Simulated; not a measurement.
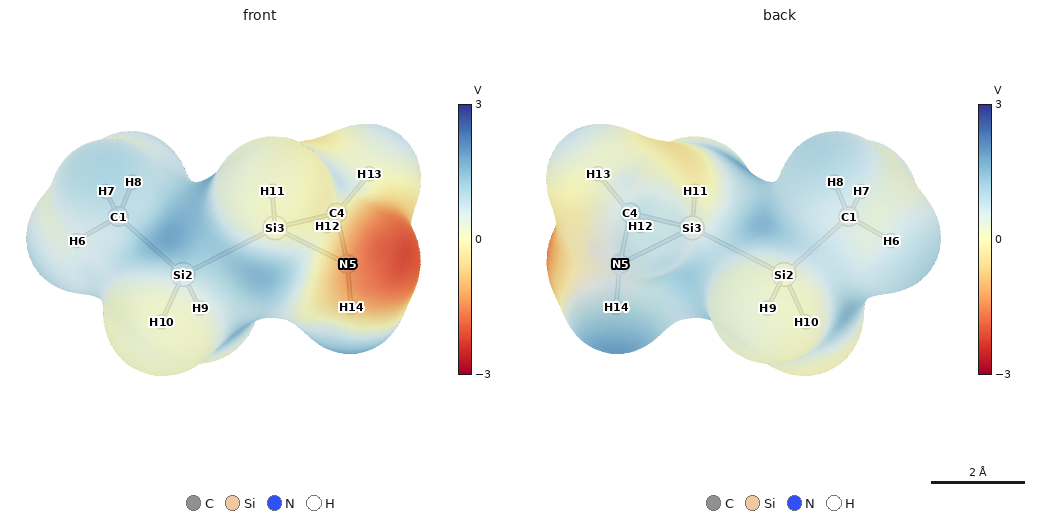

*C₂H₉NSi₂ (SMILES C[SiH2][SiH]1CN1). The electrostatic potential painted on the density surface at 0.004 e/bohr³, seen from the front and from behind; the colour scale runs from red (negative) to blue (positive).*

Method: RKS B3LYP/def2-SVP.

```xyz
14

C    -2.3330   -0.3537   -0.8647
Si   -0.6292   -1.0711   -0.4519
Si    0.5614    0.2208    1.0976
C     1.8339    1.4058    0.4142
N     2.3263    0.1908    1.1022
H    -2.8465   -0.9862   -1.6067
H    -2.9681   -0.3016    0.0341
H    -2.2441    0.6621   -1.2809
H     0.2232   -1.1351   -1.6805
H    -0.7851   -2.4676    0.0619
H    -0.0519    0.4429    2.4355
H     1.9496    1.4657   -0.6791
H     2.0808    2.3521    0.9160
H     2.8695   -0.4538    0.5307
```

Where is the surface potential most negative and most positive?

Answer. The most negative region (about −2.2 V) lies over N5, the most positive (about +1.8 V) over Si2, Si3 and H14. N5 is a likely acceptor of a hydrogen bond.

The B3LYP/def2-SVP relaxation behind this (14 atoms in its input) took 75 s of wall time on 2 threads of Arm Neoverse V1, with a peak memory of 0.29 GiB. The host was shared, and the program was a development build.
